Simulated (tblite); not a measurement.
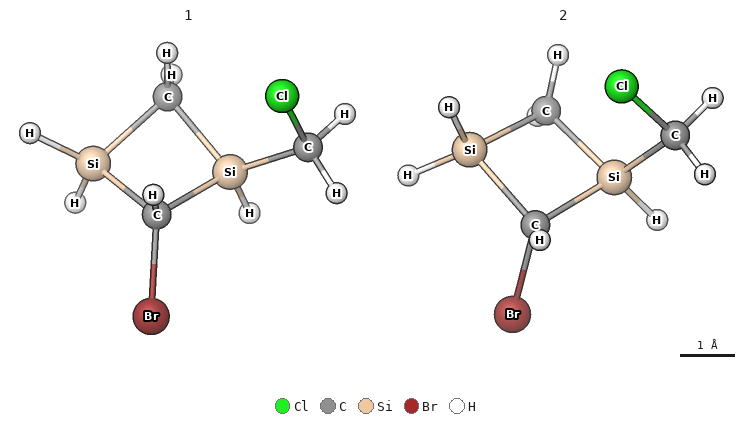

Two geometries of C$_{3}$H$_{8}$BrClSi$_{2}$, drawn at one scale. One is the start of a relaxation, the other its converged end. Style: ball-and-stick. Shown at a tilt.

These are results of GFN2-xTB geometry optimisation, gas phase (tblite), not measurements. 

Question: Which geometry has the lower energy?

Answer: Structure 2 is the relaxed one. The largest moves after the best rigid fit, 1.31 Å, are those of H atoms. Largest moves by element: H 1.31 Å, Br 1.12 Å, Cl 0.69 Å, Si 0.49 Å, C 0.47 Å. Among the contacts that change: C–Si 1.830 → 1.909 Å, Br–C 1.919 → 1.970 Å, C–Si 1.877 → 1.915 Å, H–Si 1.497 → 1.459 Å. Bond angles that change, for instance: Br–C–H 113.2° → 104.7°, C–Si–H 112.1° → 119.9°, Si–C–Si 84.8° → 92.5°. Among other motions, torsion angles change about C–Si by about 45°, C–Si by about 40°, C–Si by about 40°. The energy falls by 9.76 kcal/mol in 109 geometry steps. The run took 1 s on 1 thread of Arm Neoverse V1, with other jobs on the host.
